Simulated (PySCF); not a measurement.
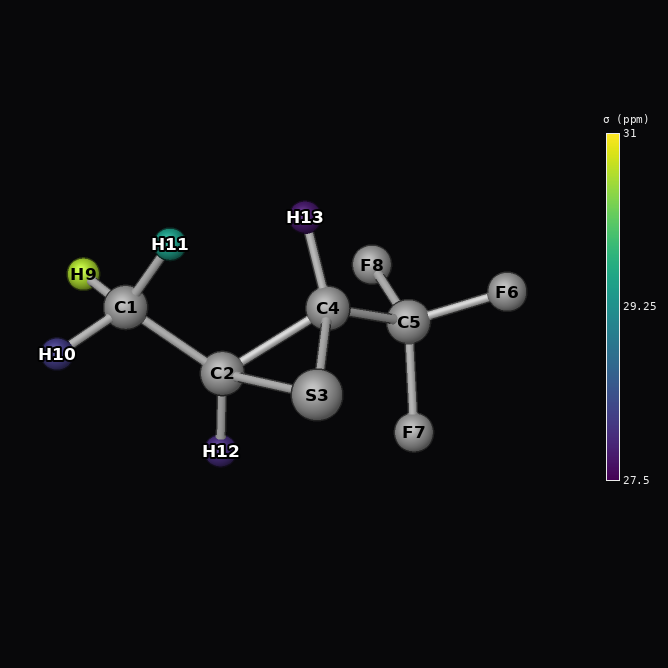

Atoms are coloured by their isotropic NMR shieldings (H only, the others grey). Geometry: a distorted geometry made from a computed GFN2-xTB structure, not a minimum. Level of theory: GIAO PBE0/pcSseg-1 NMR shielding, non-relativistic, gas phase (PySCF 2.14.0).

List the isotropic NMR shieldings of the H atoms.

```tsv
atom	σ (ppm)
H9	30.57
H10	28.13
H11	29.46
H12	27.96
H13	27.76
```

Time and hardware: the PBE0/pcSseg-1 NMR shielding run behind this (13 atoms in its input) took 20 s of wall time on one thread (processor not recorded).
